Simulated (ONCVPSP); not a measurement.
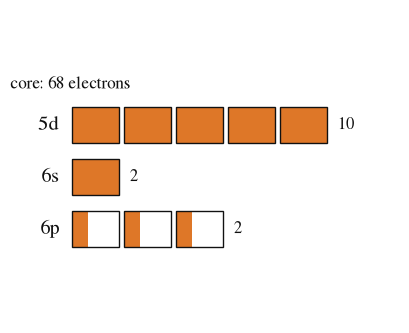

*The valence shells of the reference configuration: a box for each of the 2l + 1 orbitals, shaded by the share of the shell that is filled, with the electron count at the right.*

**Pb: pseudopotential generation**

Lead (Pb, Z = 82), core [Xe] 4f14, reference valence 5d10 6s2 6p2, valence charge 14. Level asked for: ONCV potential, PBEsol, scalar-relativistic, made with ONCVPSP 4.0.1.

## The input
```
# ATOM AND REFERENCE CONFIGURATION
# atsym  z   nc   nv     iexc    psfile
  Pb 82.00   12    3  -116133      upf
#
#   n    l    f
    1    0    2.00
    2    0    2.00
    2    1    6.00
    3    0    2.00
    3    1    6.00
    3    2   10.00
    4    0    2.00
    4    1    6.00
    4    2   10.00
    4    3   14.00
    5    0    2.00
    5    1    6.00
    5    2   10.00
    6    0    2.00
    6    1    2.00
#
# PSEUDOPOTENTIAL AND OPTIMIZATION
# lmax
    2
#
#   l,   rc,      ep,       ncon, nbas, qcut
    0    1.65    0.00    4    7    3.70
    1    2.90    0.00    4    8    2.20
    2    1.55    0.00    4    9   12.20
#
# LOCAL POTENTIAL
# lloc, lpopt,  rc(5),   dvloc0
    2    5    1.55    0.00
#
# VANDERBILT-KLEINMAN-BYLANDER PROJECTORs
# l, nproj, debl
    0    1    3.50
    1    3    2.30
    2    0    3.70
#
# MODEL CORE CHARGE
# icmod, fcfact, rcfact
    3    2.00    1.40
#
# LOG DERIVATIVE ANALYSIS
# epsh1, epsh2, depsh
   -2.00    5.00    0.02
#
# OUTPUT GRID
# rlmax, drl
    6.00    0.01
#
# TEST CONFIGURATIONS
# ncnf
    4
# nvcnf
#   n    l    f
    3
    5    2   10.00
    6    0    2.00
    6    1    1.00
#
    3
    5    2   10.00
    6    0    2.00
    6    1    0.00
#
    3
    5    2   10.00
    6    0    1.00
    6    1    0.00
#
    3
    5    2   10.00
    6    0    0.00
    6    1    0.00
#
```

Launched with:
```bash
oncvpsp.x < Pb.dat > Pb.out
```

## The program's output (extracts)
```
ONCVPSP  (Optimized Norm-Conservinng Vanderbilt PSeudopotential)
scalar-relativistic version 4.0.1

#   n    l    f        energy (Ha)
    1    0    2.00    -3.2379205E+03
    2    0    2.00    -5.7914536E+02
    2    1    6.00    -4.9673924E+02
    3    0    2.00    -1.3901794E+02
    3    1    6.00    -1.1539643E+02
    3    2   10.00    -9.1318287E+01
    4    0    2.00    -3.1460537E+01
    4    1    6.00    -2.3720614E+01
    4    2   10.00    -1.4769915E+01
    4    3   14.00    -4.8853617E+00
    5    0    2.00    -5.2988758E+00
    5    1    6.00    -3.1535426E+00
    5    2   10.00    -7.7766547E-01
    6    0    2.00    -4.4450995E-01
    6    1    2.00    -1.2923283E-01

Reference configufation results
  iterations    23
  all-electron total energy (Ha)   -2.08763193D+04

Begin loop to  construct optimized pseudo wave functions
and semi-local pseudopoentials for all angular momenta

Calculating optimized projector #   1

 for l=   0

    Fraction of norm inside rc  0.191051
    Optimizing pswf for qcut=   3.71 a_B^-1,  ecut=   6.87 Ha

optimize: ERROR ps0norm > uunorm, code will stop
```

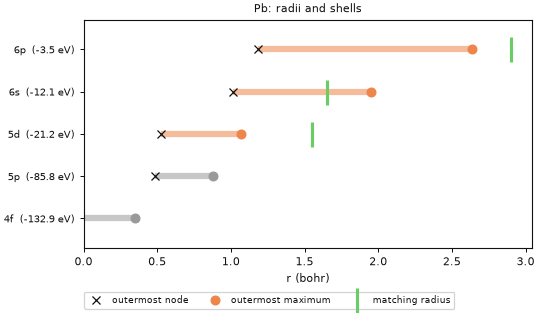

*Outer shells of the all-electron reference atom: each bar runs from the outermost node (or the nucleus) to the outermost maximum of u(r); the tick is the radius chosen for the pseudo-wave. Shells without a tick have no pseudo-wave of their own. Levels, nodes and maxima are from ld1.x, scalar-relativistic.*

- Radii against the shells: 5d: 1.55 bohr, outside the maximum; 6s: 1.65 bohr, between node and maximum; 6p: 2.90 bohr, outside the maximum.

## Outcome

| quantity | value |
| --- | --- |
| outcome | ended with an error |
| hardware | 1 CPU thread, shared host |

## What went wrong

The generator stopped with the message “optimize: ERROR ps0norm > uunorm, code will stop”. In words: the continuity conditions at rc already need more norm inside rc than the all-electron wave has, so norm conservation cannot be met. It was at work on the s channel when it stopped.

Timing: the ONCVPSP run behind this lasted 0.25 s of wall time on one thread (processor not recorded).
